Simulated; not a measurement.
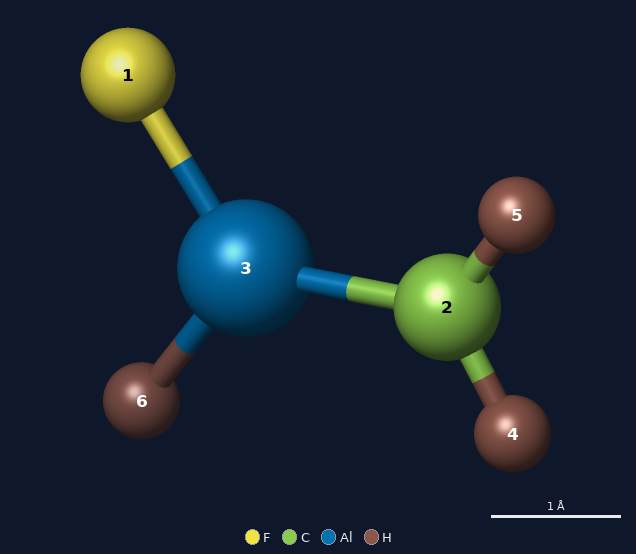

State: charge −1, singlet. The geometry was computed by an optimisation with PBE-D4/def2-SVPD. No frequency run is at hand to confirm it as a minimum.

Describe the coordination of atom 3.

Al3 has 3 neighbours (F1 at 1.76, C2 at 1.84, H6 at 1.63 Å); the arrangement is trigonal planar.

Describe the coordination of atom 2.

C2 has 3 neighbours (Al3 at 1.84, H4 at 1.11, H5 at 1.11 Å); the arrangement is trigonal planar.

The calculation behind this (6 atoms in its input) took 52 s of wall time on 2 threads of Arm Neoverse V2. The host was shared, so the time is rough. The program was a development build.
